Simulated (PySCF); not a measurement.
# CHSe (SMILES [CH]=[Se]): UCCSD(T)/STO-3G

What is the vertical ionisation energy of CHSe at UCCSD(T)/STO-3G? Input form: a Python script.

The results are computed with PySCF 2.14.0.

16 further runs of the same task are left out: 6 that didn't finish, 10 set aside as unsound or not needed.

### 1 Starting point

CHSe has 3 atoms, charge 0, and is taken as a doublet. As SMILES, `[CH]=[Se]`. Geometry: a GFN2-xTB relaxation, a rough one for these elements and not checked as a minimum.

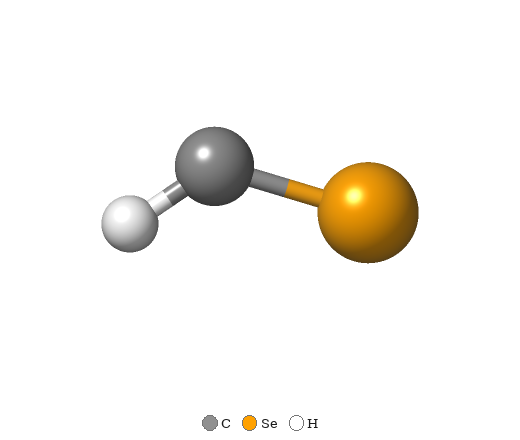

The structure, seen from a chosen angle (carbon grey, selenium orange, hydrogen white).

### 2 A single-point energy at UCCSD(T)/STO-3G

Contents of calc.py:

```python
# [CH]=[Se]
from pyscf import gto, cc

system = gto.Mole()
system.atom = '''
C     -0.683571     0.332667    -0.332535
Se     1.984571     1.194269     1.217097
H     -1.301001    -1.526937    -0.884562
'''
system.spin = 1
system.verbose = 3
system.unit = 'bohr'
system.max_memory = 1860
system.basis = 'sto-3g'
system.build()

mf = system.UHF()
mf.conv_tol = 1e-10
mf.kernel()
if not mf.converged:
    mf = mf.newton().run(mf.mo_coeff, mf.mo_occ)

mycc = cc.CCSD(mf, frozen=10)
mycc.kernel()
e_t = mycc.ccsd_t()
etot = mycc.e_tot + e_t
print('E(%s) = %.9f' % ('CCSD(T)', etot))
```

The run is started by

```
$ OMP_NUM_THREADS=1 python calc.py
```

The program printed:

```text
SCF not converged.
SCF energy = -2411.41448569267 after 50 cycles  <S^2> = 0.83152143  2S+1 = 2.0799245
converged SCF energy = -2411.44004759971  <S^2> = 1.3225882  2S+1 = 2.5080576
E(UCCSD) = -2411.532506459423  E_corr = -0.09245885970959419
UCCSD(T) correction = -0.00107553973459199
E(CCSD(T)) = -2411.533581999
```

It took 1.4 s on 1 thread of Arm Neoverse V1, shared host; peak memory 0.12 GiB.

### 3 The singlet cation, same level

Contents of calc.py:

```python
from pyscf import gto, cc

system = gto.M(
    atom='''
C       -0.361730       0.176040      -0.175970
Se       1.050190       0.631980       0.644060
H       -0.688460      -0.808020      -0.468090
''',
    basis='sto-3g',
    charge=1,
    max_memory=1860,
    verbose=3,
)

calc0 = system.RHF()
calc0.conv_tol = 1e-10
calc0.kernel()
if not calc0.converged:
    calc0 = calc0.newton().run(calc0.mo_coeff, calc0.mo_occ)

mycc = cc.CCSD(calc0, frozen=10)
mycc.kernel()
e_t = mycc.ccsd_t()
e_final = mycc.e_tot + e_t
print('Final energy', e_final)
```

The run is started by

```
$ OMP_NUM_THREADS=1 python calc.py
```

The program printed:

```text
converged SCF energy = -2411.16944670759
E(CCSD) = -2411.34340099832  E_corr = -0.1739542907269424
CCSD(T) correction = -0.00542857544423458
Final energy -2411.348829573764
```

Run time: 1.2 s. Hardware: 1 thread of Arm Neoverse V1, shared host; peak memory 0.12 GiB.

### 4 Results

Level: UCCSD(T)/STO-3G, 10 core orbitals frozen.

| quantity | value |
| --- | --- |
| doublet CHSe: total energy | -2411.53358 Eh |
| doublet CHSe: dipole moment (Hartree–Fock density) | 0.95 D |
| doublet CHSe: HOMO energy (Hartree–Fock orbitals) (highest over α and β) | -6.13 eV |
| doublet CHSe: LUMO energy (Hartree–Fock orbitals) (lowest over α and β) | 4.30 eV |
| doublet CHSe: correlation energy (10 core orbitals frozen) | -93.5 mEh |
| doublet CHSe: (T) correction | -1.08 mEh |
| doublet CHSe: ⟨S²⟩ of the reference determinant | 1.323 |
| doublet CHSe: T1 diagnostic | 0.066 |
| singlet cation: total energy | -2411.34883 Eh |
| singlet cation: HOMO energy (Hartree–Fock orbitals) | -17.83 eV |
| singlet cation: LUMO energy (Hartree–Fock orbitals) | -6.05 eV |
| singlet cation: HOMO–LUMO gap (Hartree–Fock orbitals) | 11.79 eV |
| singlet cation: correlation energy (10 core orbitals frozen) | -179.4 mEh |
| singlet cation: (T) correction | -5.43 mEh |
| singlet cation: T1 diagnostic | 0.029 |
| vertical ionisation energy (to the singlet cation) | 5.027 eV |

In words: Removing an electron at fixed nuclei costs 5.03 eV (485 kJ/mol). Only the singlet of the ionised species was computed; a triplet could lie lower. In a minimal basis such a difference can be off by several eV, whatever the method. ⟨S²⟩ (doublet CHSe) is 1.32 where a pure doublet has 0.75: the reference is spin-contaminated. The T1 diagnostic (doublet CHSe) of 0.066 is above the customary mark for such species, so a single reference may not serve. Mulliken charges (doublet CHSe) of the mean-field density run from -0.17 on C1 to +0.11 on Se2.
